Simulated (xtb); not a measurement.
**CH2AlClFN (SMILES [H]/N=[C](\Cl)[AlH][F]) at GFN-FF**

Wanted: a geometry optimisation of CH2AlClFN. 

Program for the calculation: xtb 6.7.1 later snapshot.

2 further runs of the same task are left out: 2 set aside as unsound or not needed.

**1. The molecule**

CH2AlClFN: 7 atoms, total charge 0, spin state singlet. SMILES: `[H]/N=[C](\Cl)[AlH][F]`. Geometry: a rough force-field guess. This is one conformer, not always the lowest. The run starts from this shape.

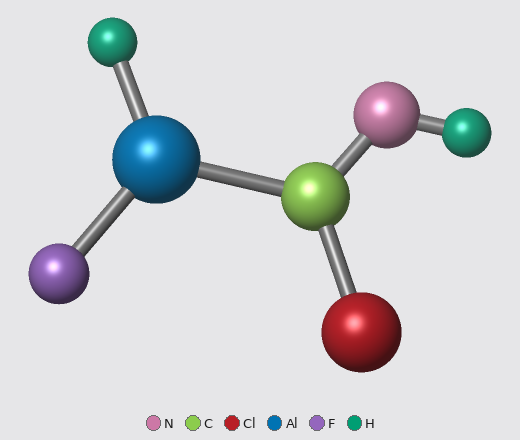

The structure, seen from a chosen angle (nitrogen pink, carbon green, chlorine red, aluminium blue, fluorine purple, hydrogen teal).

**2. A geometry optimisation at GFN-FF**

File .CHRG:

```
0
```

File .UHF:

```
0
```

File geom.xyz:

```xyz
7
CH2AlClFN
N      0.999700    -0.991900     0.944500
C     -0.098300    -0.315000     0.547900
Cl    -1.597900    -0.340200     1.496400
Al     0.019500     0.716300    -1.136800
F     -1.517400     1.592500    -1.696700
H      0.951800    -1.470500     1.809100
H      1.303800     0.740800    -2.010100
```

Started as:

```
xtb -o sloppy --gfnff -P 1 -- geom.xyz | tee geom.out
```

Standard output:

```text
* xtb version 6.7.1
[...]
   *** GEOMETRY OPTIMIZATION CONVERGED AFTER 5 ITERATIONS ***
[...]
         ::                     SUMMARY                     ::
         :::::::::::::::::::::::::::::::::::::::::::::::::::::
         :: total energy              -0.804696006116 Eh    ::
         :: gradient norm              0.002328368194 Eh/a0 ::
         ::.................................................::
         :: bond energy               -0.789333523111 Eh    ::
         :: angle energy               0.000427867010 Eh    ::
         :: torsion energy             0.000080133656 Eh    ::
         :: repulsion energy           0.041355304396 Eh    ::
         :: electrostat energy        -0.054199453583 Eh    ::
         :: dispersion energy         -0.002966337885 Eh    ::
         :: HB energy                 -0.000000001099 Eh    ::
         :: XB energy                  0.000000000000 Eh    ::
         :: bonded atm energy         -0.000059995501 Eh    ::
         :: external energy            0.000000000000 Eh    ::
         :: add. restraining           0.000000000000 Eh    ::
         :: total charge              -0.000000000000 e     ::
[...]
molecular dipole:
                 x           y           z       tot (Debye)
 q only:        0.755      -0.384       0.194       2.209
           -------------------------------------------------
          |                Geometry Summary                 |
[...]
          | TOTAL ENERGY               -0.804696006116 Eh   |
          | GRADIENT NORM               0.002328368194 Eh/α |
           -------------------------------------------------
########################################################################
[WARNING] Runtime exception occurred
-1- gfnff_setup: Could not read topology file.
########################################################################
[...]
```

Standard error:

```text
normal termination of xtb
```

It took 0.023 s on 1 thread of Arm Neoverse V1, shared host.

The path in brief:

```tsv
step	energy from the first frame kept (eV)
0	0.0000
1	-0.3044
2	-0.4076
3	-0.4186
4	-0.4210
```

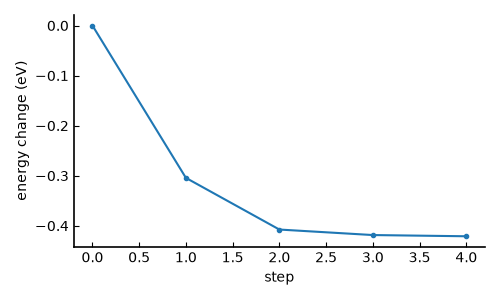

Energy along the run.

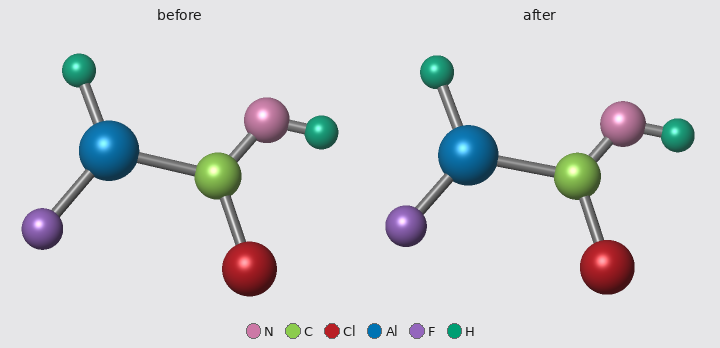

Before and after, at one scale.

After the run. Bond lengths: N1–C2 1.260 Å, C2–Cl3 1.730 Å, C2–Al4 1.965 Å, Al4–F5 1.704 Å, N1–H6 0.989 Å, Al4–H7 1.607 Å. Angles: N1–C2–Cl3 122.1°, N1–C2–Al4 119.7°, Cl3–C2–Al4 118.2°, C2–Al4–F5 120.0°, C2–N1–H6 118.9°, C2–Al4–H7 120.4°, F5–Al4–H7 119.5°.

**3. Summary of results**

At GFN-FF:

```
                           quantity         value
     steric energy (arbitrary zero)   -0.80470 Eh
dipole moment (from atomic charges)        2.21 D
                  dispersion energy  -7.79 kJ/mol
```

**Reading.** At the final geometry: Bond lengths: N1–C2 1.260 Å, C2–Cl3 1.730 Å, C2–Al4 1.965 Å, Al4–F5 1.704 Å, N1–H6 0.989 Å, Al4–H7 1.607 Å. Angles: N1–C2–Cl3 122.1°, N1–C2–Al4 119.7°, Cl3–C2–Al4 118.2°, C2–Al4–F5 120.0°, C2–N1–H6 118.9°, C2–Al4–H7 120.4°, F5–Al4–H7 119.5°. The optimisation took 5 steps and changed the energy by -0.421 eV.
